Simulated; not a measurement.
## Run report: BSi2NH8, molecular dynamics (part 1 of 4)

BSi2NH8, computed with RKS PBE0-D4/def2-SVP.

It belongs to a series of runs on one base structure; here: dynamics from the highest image of the converged band.

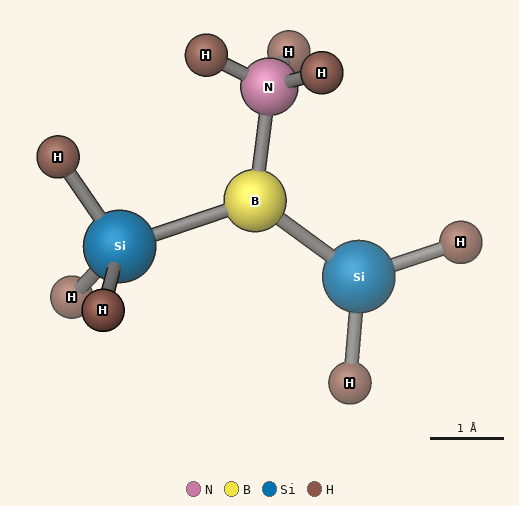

**Figure 1.** The starting structure (ball-and-stick view, seen at a tilt). Bond lengths as drawn: B–N 1.60 Å, B–Si 1.85 to 1.99 Å, H–N 1.02 Å and H–Si 1.49 to 1.52 Å.

### Input
```yaml
crystal:
  periodic: [false, false, false]
  atoms:
    - { symbol: "N", position_ang: [-0.967971, 1.060587, 0.709121] }
    - { symbol: B, position_ang: [-0.131592, -0.163667, 0.104055] }
    - { symbol: Si, position_ang: [-0.604543, -1.900782, 0.510407] }
    - { symbol: Si, position_ang: [1.390569, 0.396017, -1.054728] }
    - { symbol: H, position_ang: [-1.959527, 0.999206, 0.468728] }
    - { symbol: H, position_ang: [-0.618986, 1.955393, 0.353454] }
    - { symbol: H, position_ang: [-0.902375, 1.093745, 1.729218] }
    - { symbol: H, position_ang: [-1.751542, -2.324452, 1.380199] }
    - { symbol: H, position_ang: [0.139066, -3.080678, -0.013904] }
    - { symbol: H, position_ang: [1.472419, 1.912001, -0.97709] }
    - { symbol: H, position_ang: [2.748804, -0.099326, -0.654235] }
    - { symbol: H, position_ang: [1.262775, 0.096756, -2.521323] }
basis:
  gaussian: { orbitals: def2-SVP }
hamiltonian:
  xc: pbe0
  dispersion: d4
md:
  timestep: 0.5
  n_steps: 67
  ensemble: nve
  temperature: 100.0
  initial_velocities: maxwell_boltzmann
  seed: 7176
```

Run on 2 threads of Intel Xeon (Sapphire Rapids), 16 GiB of memory available, shared host.

Run as:
```bash
dft run input.yaml --threads 2 --pin off --max-ram 3072MiB --backend cpu --events-out ev --progress --plain --runs-dir out
```

### Output
```
Engine: dft, x86_64-unknown-linux-gnu
Functional definition: PBE0
  parameter a = 0.25
  parameter kappa = 0.804
  parameter beta = 0.06672455060314922
  exchange = (1 - a)*pbe_x(kappa = kappa, mu = beta*pi^2/3) + a*exact_x
  correlation = pbe_c(beta = beta)
1111 factors; integrals over basis functions are off by at most 5.6e-4 eV
mean field evaluation 1: about -18029.8198 eV, gradient 4.1e1 eV
mean field evaluation 2: about -18025.1082 eV, gradient 5.6e1 eV
mean field evaluation 4: about -18034.1970 eV, gradient 3.3e0 eV
mean field evaluation 8: about -18034.2488 eV, gradient 3.9e-2 eV
mean field -18034.24884851 eV, -662.7464211296 hartree, gradient 5.6e-5 eV, S^2 0.000000; 0 other end points of the search recorded, 0 dependent functions left out
the calculation of the forces begins
reference -18034.24887863 eV, -662.7464222369 hartree; 24, 24 occupied and 80, 80 virtual orbitals, 1111 factors
md step     0: t =     0.00 fs  T =   100.0 K  F+E_penalty+E_count = -18034.47932862 eV  E_kin = 0.129260 eV  conserved = -18034.35006862 eV  (25 SCF iters)
these checks for a lower state are left out or cut short: starts, cluster_reference, orbital_swaps, neighbouring_geometries, increment
1111 factors; integrals over basis functions are off by at most 5.5e-4 eV
mean field evaluation 16: about -18034.2296 eV, gradient 6.4e-1 eV
mean field -18034.24583754 eV, -662.7463104787 hartree, gradient 1.2e-5 eV, S^2 0.000000; 0 other end points of the search recorded, 0 dependent functions left out
[... from here on the field's lines of each further geometry are left out, up to the last ...]
md step     1: t =     0.50 fs  T =    97.7 K  F+E_penalty+E_count = -18034.47630928 eV  E_kin = 0.126289 eV  conserved = -18034.35002047 eV  (30 SCF iters)
md step     2: t =     1.00 fs  T =    91.3 K  F+E_penalty+E_count = -18034.46786902 eV  E_kin = 0.117984 eV  conserved = -18034.34988542 eV  (30 SCF iters)
md step     3: t =     1.50 fs  T =    82.3 K  F+E_penalty+E_count = -18034.45611249 eV  E_kin = 0.106401 eV  conserved = -18034.34971100 eV  (25 SCF iters)
md step     4: t =     2.00 fs  T =    72.9 K  F+E_penalty+E_count = -18034.44375596 eV  E_kin = 0.094195 eV  conserved = -18034.34956126 eV  (24 SCF iters)
md step     5: t =     2.50 fs  T =    64.7 K  F+E_penalty+E_count = -18034.43313885 eV  E_kin = 0.083653 eV  conserved = -18034.34948571 eV  (23 SCF iters)
md step     6: t =     3.00 fs  T =    58.8 K  F+E_penalty+E_count = -18034.42545685 eV  E_kin = 0.075962 eV  conserved = -18034.34949478 eV  (24 SCF iters)
md step     7: t =     3.50 fs  T =    55.0 K  F+E_penalty+E_count = -18034.42060451 eV  E_kin = 0.071048 eV  conserved = -18034.34955603 eV  (24 SCF iters)
md step     8: t =     4.00 fs  T =    52.6 K  F+E_penalty+E_count = -18034.41765311 eV  E_kin = 0.068033 eV  conserved = -18034.34962020 eV  (24 SCF iters)
md step     9: t =     4.50 fs  T =    51.0 K  F+E_penalty+E_count = -18034.41559756 eV  E_kin = 0.065947 eV  conserved = -18034.34965077 eV  (24 SCF iters)
md step    10: t =     5.00 fs  T =    49.7 K  F+E_penalty+E_count = -18034.41392726 eV  E_kin = 0.064288 eV  conserved = -18034.34963921 eV  (24 SCF iters)
md step    11: t =     5.50 fs  T =    48.9 K  F+E_penalty+E_count = -18034.41277799 eV  E_kin = 0.063176 eV  conserved = -18034.34960160 eV  (23 SCF iters)
md step    12: t =     6.00 fs  T =    48.8 K  F+E_penalty+E_count = -18034.41270177 eV  E_kin = 0.063137 eV  conserved = -18034.34956518 eV  (24 SCF iters)
md step    13: t =     6.50 fs  T =    50.1 K  F+E_penalty+E_count = -18034.41425161 eV  E_kin = 0.064698 eV  conserved = -18034.34955387 eV  (23 SCF iters)
md step    14: t =     7.00 fs  T =    52.6 K  F+E_penalty+E_count = -18034.41759528 eV  E_kin = 0.068013 eV  conserved = -18034.34958213 eV  (23 SCF iters)
md step    15: t =     7.50 fs  T =    56.2 K  F+E_penalty+E_count = -18034.42229090 eV  E_kin = 0.072641 eV  conserved = -18034.34964978 eV  (23 SCF iters)
md step    16: t =     8.00 fs  T =    60.0 K  F+E_penalty+E_count = -18034.42729059 eV  E_kin = 0.077549 eV  conserved = -18034.34974115 eV  (24 SCF iters)
md step    17: t =     8.50 fs  T =    62.9 K  F+E_penalty+E_count = -18034.43117827 eV  E_kin = 0.081348 eV  conserved = -18034.34983066 eV  (24 SCF iters)
md step    18: t =     9.00 fs  T =    64.0 K  F+E_penalty+E_count = -18034.43258810 eV  E_kin = 0.082703 eV  conserved = -18034.34988491 eV  (24 SCF iters)
md step    19: t =     9.50 fs  T =    62.5 K  F+E_penalty+E_count = -18034.43072090 eV  E_kin = 0.080846 eV  conserved = -18034.34987494 eV  (24 SCF iters)
md step    20: t =    10.00 fs  T =    58.8 K  F+E_penalty+E_count = -18034.42578909 eV  E_kin = 0.076000 eV  conserved = -18034.34978882 eV  (25 SCF iters)
md step    21: t =    10.50 fs  T =    53.8 K  F+E_penalty+E_count = -18034.41918119 eV  E_kin = 0.069536 eV  conserved = -18034.34964498 eV  (23 SCF iters)
md step    22: t =    11.00 fs  T =    49.3 K  F+E_penalty+E_count = -18034.41315694 eV  E_kin = 0.063663 eV  conserved = -18034.34949379 eV  (23 SCF iters)
md step    23: t =    11.50 fs  T =    46.9 K  F+E_penalty+E_count = -18034.41006118 eV  E_kin = 0.060661 eV  conserved = -18034.34939997 eV  (23 SCF iters)
md step    24: t =    12.00 fs  T =    47.9 K  F+E_penalty+E_count = -18034.41133373 eV  E_kin = 0.061924 eV  conserved = -18034.34940993 eV  (23 SCF iters)
md step    25: t =    12.50 fs  T =    52.1 K  F+E_penalty+E_count = -18034.41680921 eV  E_kin = 0.067285 eV  conserved = -18034.34952383 eV  (23 SCF iters)
md step    26: t =    13.00 fs  T =    58.0 K  F+E_penalty+E_count = -18034.42471796 eV  E_kin = 0.075024 eV  conserved = -18034.34969395 eV  (23 SCF iters)
md step    27: t =    13.50 fs  T =    63.9 K  F+E_penalty+E_count = -18034.43240784 eV  E_kin = 0.082556 eV  conserved = -18034.34985198 eV  (24 SCF iters)
md step    28: t =    14.00 fs  T =    67.7 K  F+E_penalty+E_count = -18034.43738959 eV  E_kin = 0.087446 eV  conserved = -18034.34994342 eV  (30 SCF iters)
md step    29: t =    14.50 fs  T =    68.3 K  F+E_penalty+E_count = -18034.43818647 eV  E_kin = 0.088239 eV  conserved = -18034.34994775 eV  (30 SCF iters)
md step    30: t =    15.00 fs  T =    65.6 K  F+E_penalty+E_count = -18034.43467101 eV  E_kin = 0.084793 eV  conserved = -18034.34987823 eV  (30 SCF iters)
md step    31: t =    15.50 fs  T =    60.4 K  F+E_penalty+E_count = -18034.42787959 eV  E_kin = 0.078112 eV  conserved = -18034.34976807 eV  (24 SCF iters)
md step    32: t =    16.00 fs  T =    54.0 K  F+E_penalty+E_count = -18034.41950309 eV  E_kin = 0.069847 eV  conserved = -18034.34965561 eV  (23 SCF iters)
md step    33: t =    16.50 fs  T =    47.7 K  F+E_penalty+E_count = -18034.41129098 eV  E_kin = 0.061719 eV  conserved = -18034.34957150 eV  (23 SCF iters)
md step    34: t =    17.00 fs  T =    42.6 K  F+E_penalty+E_count = -18034.40456021 eV  E_kin = 0.055027 eV  conserved = -18034.34953313 eV  (22 SCF iters)
md step    35: t =    17.50 fs  T =    39.0 K  F+E_penalty+E_count = -18034.39991651 eV  E_kin = 0.050375 eV  conserved = -18034.34954112 eV  (23 SCF iters)
md step    36: t =    18.00 fs  T =    36.9 K  F+E_penalty+E_count = -18034.39724135 eV  E_kin = 0.047661 eV  conserved = -18034.34958052 eV  (23 SCF iters)
md step    37: t =    18.50 fs  T =    35.8 K  F+E_penalty+E_count = -18034.39593626 eV  E_kin = 0.046312 eV  conserved = -18034.34962425 eV  (23 SCF iters)
md step    38: t =    19.00 fs  T =    35.4 K  F+E_penalty+E_count = -18034.39535469 eV  E_kin = 0.045713 eV  conserved = -18034.34964193 eV  (24 SCF iters)
md step    39: t =    19.50 fs  T =    35.3 K  F+E_penalty+E_count = -18034.39526516 eV  E_kin = 0.045650 eV  conserved = -18034.34961553 eV  (23 SCF iters)
md step    40: t =    20.00 fs  T =    36.0 K  F+E_penalty+E_count = -18034.39611231 eV  E_kin = 0.046559 eV  conserved = -18034.34955347 eV  (23 SCF iters)
md step    41: t =    20.50 fs  T =    38.2 K  F+E_penalty+E_count = -18034.39886825 eV  E_kin = 0.049375 eV  conserved = -18034.34949327 eV  (25 SCF iters)
md step    42: t =    21.00 fs  T =    42.5 K  F+E_penalty+E_count = -18034.40444836 eV  E_kin = 0.054964 eV  conserved = -18034.34948411 eV  (23 SCF iters)
md step    43: t =    21.50 fs  T =    49.1 K  F+E_penalty+E_count = -18034.41296489 eV  E_kin = 0.063408 eV  conserved = -18034.34955706 eV  (22 SCF iters)
md step    44: t =    22.00 fs  T =    56.9 K  F+E_penalty+E_count = -18034.42327648 eV  E_kin = 0.073578 eV  conserved = -18034.34969815 eV  (23 SCF iters)
md step    45: t =    22.50 fs  T =    64.5 K  F+E_penalty+E_count = -18034.43318887 eV  E_kin = 0.083331 eV  conserved = -18034.34985772 eV  (23 SCF iters)
md step    46: t =    23.00 fs  T =    69.8 K  F+E_penalty+E_count = -18034.44022793 eV  E_kin = 0.090254 eV  conserved = -18034.34997352 eV  (23 SCF iters)
md step    47: t =    23.50 fs  T =    71.6 K  F+E_penalty+E_count = -18034.44258687 eV  E_kin = 0.092582 eV  conserved = -18034.35000527 eV  (30 SCF iters)
md step    48: t =    24.00 fs  T =    69.5 K  F+E_penalty+E_count = -18034.43976808 eV  E_kin = 0.089822 eV  conserved = -18034.34994603 eV  (30 SCF iters)
md step    49: t =    24.50 fs  T =    64.1 K  F+E_penalty+E_count = -18034.43270154 eV  E_kin = 0.082882 eV  conserved = -18034.34981943 eV  (30 SCF iters)
md step    50: t =    25.00 fs  T =    57.0 K  F+E_penalty+E_count = -18034.42338517 eV  E_kin = 0.073719 eV  conserved = -18034.34966568 eV  (24 SCF iters)
md step    51: t =    25.50 fs  T =    50.1 K  F+E_penalty+E_count = -18034.41425430 eV  E_kin = 0.064727 eV  conserved = -18034.34952763 eV  (24 SCF iters)
md step    52: t =    26.00 fs  T =    44.9 K  F+E_penalty+E_count = -18034.40750018 eV  E_kin = 0.058060 eV  conserved = -18034.34944054 eV  (23 SCF iters)
md step    53: t =    26.50 fs  T =    42.6 K  F+E_penalty+E_count = -18034.40450811 eV  E_kin = 0.055083 eV  conserved = -18034.34942475 eV  (23 SCF iters)
md step    54: t =    27.00 fs  T =    43.4 K  F+E_penalty+E_count = -18034.40553516 eV  E_kin = 0.056054 eV  conserved = -18034.34948120 eV  (23 SCF iters)
md step    55: t =    27.50 fs  T =    46.5 K  F+E_penalty+E_count = -18034.40970148 eV  E_kin = 0.060112 eV  conserved = -18034.34958985 eV  (23 SCF iters)
md step    56: t =    28.00 fs  T =    50.8 K  F+E_penalty+E_count = -18034.41531392 eV  E_kin = 0.065601 eV  conserved = -18034.34971318 eV  (24 SCF iters)
md step    57: t =    28.50 fs  T =    54.7 K  F+E_penalty+E_count = -18034.42045678 eV  E_kin = 0.070650 eV  conserved = -18034.34980725 eV  (24 SCF iters)
md step    58: t =    29.00 fs  T =    57.1 K  F+E_penalty+E_count = -18034.42367332 eV  E_kin = 0.073835 eV  conserved = -18034.34983840 eV  (24 SCF iters)
md step    59: t =    29.50 fs  T =    57.8 K  F+E_penalty+E_count = -18034.42447723 eV  E_kin = 0.074677 eV  conserved = -18034.34979985 eV  (24 SCF iters)
md step    60: t =    30.00 fs  T =    57.0 K  F+E_penalty+E_count = -18034.42344413 eV  E_kin = 0.073726 eV  conserved = -18034.34971821 eV  (24 SCF iters)
md step    61: t =    30.50 fs  T =    55.8 K  F+E_penalty+E_count = -18034.42180113 eV  E_kin = 0.072161 eV  conserved = -18034.34964030 eV  (24 SCF iters)
md step    62: t =    31.00 fs  T =    55.0 K  F+E_penalty+E_count = -18034.42071726 eV  E_kin = 0.071111 eV  conserved = -18034.34960640 eV  (25 SCF iters)
md step    63: t =    31.50 fs  T =    55.0 K  F+E_penalty+E_count = -18034.42070335 eV  E_kin = 0.071078 eV  conserved = -18034.34962488 eV  (23 SCF iters)
md step    64: t =    32.00 fs  T =    55.6 K  F+E_penalty+E_count = -18034.42147918 eV  E_kin = 0.071808 eV  conserved = -18034.34967119 eV  (24 SCF iters)
md step    65: t =    32.50 fs  T =    56.2 K  F+E_penalty+E_count = -18034.42233900 eV  E_kin = 0.072632 eV  conserved = -18034.34970658 eV  (24 SCF iters)
md step    66: t =    33.00 fs  T =    56.5 K  F+E_penalty+E_count = -18034.42273225 eV  E_kin = 0.073028 eV  conserved = -18034.34970407 eV  (24 SCF iters)
the calculation of the forces begins
reference -18034.19233334 eV, -662.7443442358 hartree; 24, 24 occupied and 80, 80 virtual orbitals, 1111 factors
1111 factors; integrals over basis functions are off by at most 5.2e-4 eV
mean field evaluation 480: about -18034.1746 eV, gradient 7.2e-1 eV
mean field -18034.19230289 eV, -662.7443431166 hartree, gradient 1.0e-5 eV, S^2 0.000000; 1 other end points of the search recorded, 0 dependent functions left out
the calculation of the forces begins
reference -18034.19233334 eV, -662.7443442358 hartree; 24, 24 occupied and 80, 80 virtual orbitals, 1111 factors
md step    67: t =    33.50 fs  T =    56.5 K  F+E_penalty+E_count = -18034.42268541 eV  E_kin = 0.073025 eV  conserved = -18034.34966056 eV  (26 SCF iters)
```

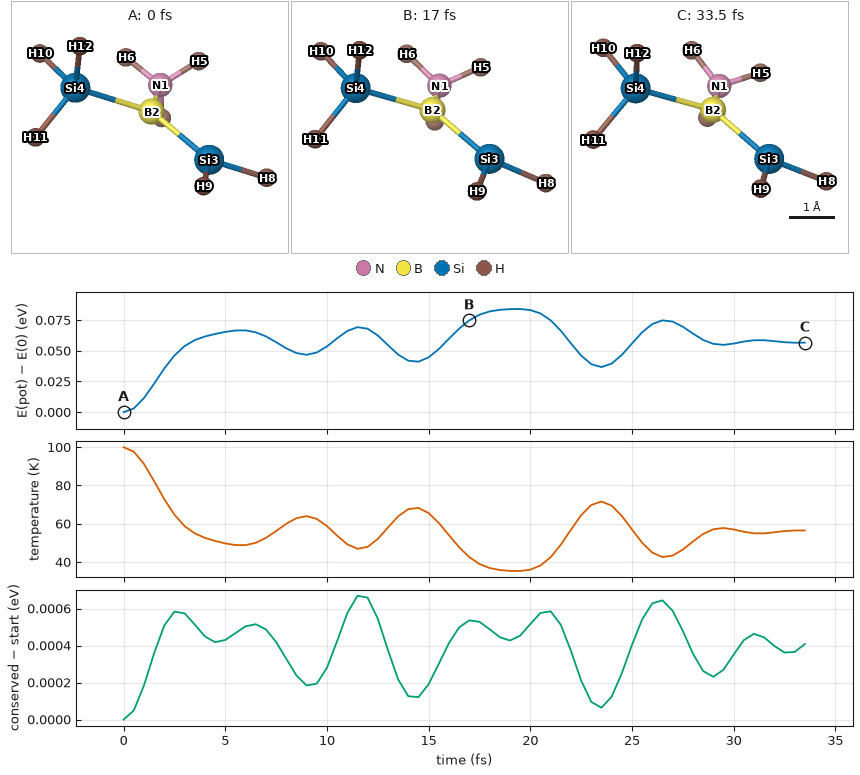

**Figure 2.** Frames of the molecular dynamics (ball-and-stick, seen at an oblique angle) above the curves, on which the letters mark them. The trajectory kept here has 68 frames over 33.5 fs. The temperature starts at 100 K, ranges from 35 to 100 K and averages 51 K over the second half. The potential energy ends 0.057 eV above its first value. The conserved quantity stays within 0.00067 eV. After an unweighted best fit of the last frame on the first, the root-mean-square displacement is 0.17 Å, and H5 has moved furthest (0.32 Å).

```
Total energy: -18034.42271586 eV, -662.7528106373 hartree
Atom 0 at    -0.950657     1.068198     0.719850 Å, force    -0.074055     0.809437     0.174370 eV/Å
Atom 1 at    -0.176347    -0.155693     0.080719 Å, force     0.232792    -0.146150    -0.138130 eV/Å
Atom 2 at    -0.603392    -1.902325     0.488856 Å, force    -0.334774    -0.462714     0.464499 eV/Å
Atom 3 at     1.388801     0.386235    -1.042191 Å, force     0.141403     0.130460     0.105028 eV/Å
Atom 4 at    -1.962795     0.985804     0.808379 Å, force    -0.223641    -0.361940    -0.164228 eV/Å
Atom 5 at    -0.796060     1.952815     0.210152 Å, force     0.076893    -0.325955     0.013297 eV/Å
Atom 6 at    -0.634273     1.256663     1.674896 Å, force     0.198307    -0.070462     0.009153 eV/Å
Atom 7 at    -1.719998    -2.338012     1.470526 Å, force     0.517095     0.160802    -0.522685 eV/Å
Atom 8 at     0.228491    -3.084107     0.030522 Å, force    -0.296569     0.348327     0.095873 eV/Å
Atom 9 at     1.362184     1.911790    -1.105328 Å, force     0.041408    -0.100583     0.023054 eV/Å
Atom 10 at     2.756008     0.029875    -0.489410 Å, force    -0.228304     0.082811    -0.098729 eV/Å
Atom 11 at     1.413643    -0.037928    -2.482373 Å, force    -0.050557    -0.064031     0.038499 eV/Å
Dipole moment:    -0.722384     0.993005     0.591049 e Å
```

### Trajectory as extended XYZ (Å, eV, eV/Å), 64 of the 68 frames kept, from step=0 to step=67
```
12
Properties=species:S:1:pos:R:3:forces:R:3 step=0 time_fs=0.0 energy=-18034.47933 temperature=100.0
N    -0.9680    1.0606    0.7091   -0.0078   0.0065   0.0085
B    -0.1316   -0.1637    0.1041    0.0104  -0.0022  -0.0023
Si   -0.6045   -1.9008    0.5104    0.0038  -0.0040  -0.0016
Si    1.3906    0.3960   -1.0547    0.0003   0.0055   0.0021
H    -1.9595    0.9992    0.4687    0.0013   0.0009   0.0022
H    -0.6190    1.9554    0.3535   -0.0058  -0.0002   0.0083
H    -0.9024    1.0937    1.7292    0.0032  -0.0043  -0.0202
H    -1.7515   -2.3245    1.3802   -0.0023   0.0033   0.0021
H     0.1391   -3.0807   -0.0139   -0.0028  -0.0009   0.0022
H     1.4724    1.9120   -0.9771    0.0006  -0.0040  -0.0008
H     2.7488   -0.0993   -0.6542   -0.0002  -0.0015  -0.0002
H     1.2628    0.0968   -2.5213   -0.0007   0.0009  -0.0002
12
Properties=species:S:1:pos:R:3:forces:R:3 step=1 time_fs=0.5 energy=-18034.47631 temperature=97.7
N    -0.9665    1.0603    0.7090   -0.1795  -0.1832   0.0818
B    -0.1316   -0.1634    0.1019   -0.0152  -0.0111   0.0373
Si   -0.6048   -1.9006    0.5099   -0.0569  -0.1082   0.0568
Si    1.3900    0.3959   -1.0544    0.0719   0.0217   0.0111
H    -1.9600    1.0015    0.4749    0.0088  -0.0270  -0.0123
H    -0.6272    1.9529    0.3587    0.1278   0.2566  -0.1420
H    -0.9018    1.1016    1.7274    0.0278  -0.0520   0.0615
H    -1.7561   -2.3288    1.3891    0.1288   0.0500  -0.1004
H     0.1497   -3.0817   -0.0114   -0.0624   0.0687   0.0366
H     1.4732    1.9134   -0.9758   -0.0058  -0.0335  -0.0118
H     2.7515   -0.0969   -0.6495   -0.0509   0.0104  -0.0185
H     1.2628    0.0919   -2.5200    0.0057   0.0077   0.0000
12
Properties=species:S:1:pos:R:3:forces:R:3 step=2 time_fs=1.0 energy=-18034.46787 temperature=91.3
N    -0.9650    1.0600    0.7089   -0.3379  -0.3536   0.1521
B    -0.1317   -0.1632    0.0998   -0.0405  -0.0196   0.0766
Si   -0.6051   -1.9005    0.5094   -0.1087  -0.2050   0.1105
Si    1.3895    0.3957   -1.0540    0.1408   0.0370   0.0193
H    -1.9605    1.0037    0.4810    0.0161  -0.0549  -0.0267
H    -0.6351    1.9510    0.3635    0.2489   0.4930  -0.2824
H    -0.9012    1.1094    1.7257    0.0517  -0.0986   0.1362
H    -1.7604   -2.3330    1.3978    0.2486   0.0934  -0.1954
H     0.1601   -3.0827   -0.0087   -0.1198   0.1338   0.0683
H     1.4739    1.9147   -0.9746   -0.0124  -0.0613  -0.0225
H     2.7541   -0.0945   -0.6448   -0.0989   0.0212  -0.0362
H     1.2628    0.0870   -2.5186    0.0120   0.0145   0.0002
```

Run time: the PBE0-D4/def2-SVP dynamics run behind this (12 atoms in its input) took 2.2 min of wall time on 2 threads of Intel Xeon Platinum 8488C (Sapphire Rapids). The machine was shared with other jobs. The program was a development build.
